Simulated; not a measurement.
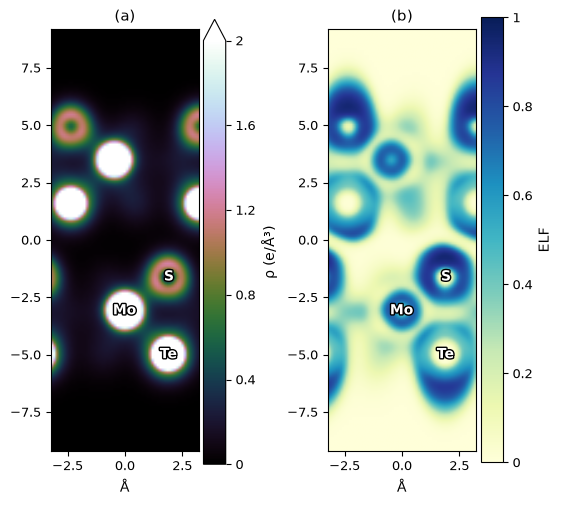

TeMoS (slab). (a) valence charge density (pseudo); (b) electron localisation function on the (110) plane of the calculation cell, a cut from vacuum to vacuum.

Computed without spin polarisation.

Computed with DFT PBE+D3(BJ), scalar-relativistic, plane waves, PAW.

The density is the valence pseudo-density of a PAW calculation; it isn't the true density close to the nuclei.

```yaml
crystal:
  lattice:
    - [3.32720, 0.00000, 0.00000]
    - [-1.66360, 2.88144, 0.00000]
    - [0.00000, 0.00000, 24.27922]
  atoms:
    - { symbol: Mo, position: [0.00000, 0.00000, 0.26405] }
    - { symbol: S, position: [0.33333, 0.66667, 0.32477] }
    - { symbol: Te, position: [0.33333, 0.66667, 0.18534] }
    - { symbol: Mo, position: [0.83333, 0.00000, 0.53582] }
    - { symbol: S, position: [0.50000, 0.33333, 0.59668] }
    - { symbol: Te, position: [0.50000, 0.33333, 0.45716] }
```

### What do the fields say about this system?

- Atoms in the plane: Mo, S and Te.
- Atoms just off the plane (Mo, 0.3 Å away, S, 0.3 Å away and Te, 0.3 Å away) can leave unmarked features too.
- Mo–S (2.42 Å): ρ at the midpoint is about 0.59 e/Å³; the ELF peaks at about 0.85 in the valence shell of S, 0.8 Å from its nucleus, and is about 0.45 at the midpoint.
- Te–Mo (2.71 Å): the density is about 0.46 e/Å³ at the midpoint; the ELF is about 0.55 at the midpoint.
- The density dies away to nearly zero in the vacuum.
- The features right at Mo lie inside the PAW spheres, where the map follows smoothed inner orbitals and isn't to be read closely.

The PBE+D3(BJ) relaxation behind this (6 atoms in its input) took 4.4 min (wall time) on one thread of AMD EPYC 7R43 (Zen 3), with a peak memory of 0.69 GiB. Command: `dft run input.yaml --threads 1 --pin off --max-ram 3072MiB --backend cpu --events-out ev --progress --plain --runs-dir out`. The host was shared, so the time is rough. The program was a development build.
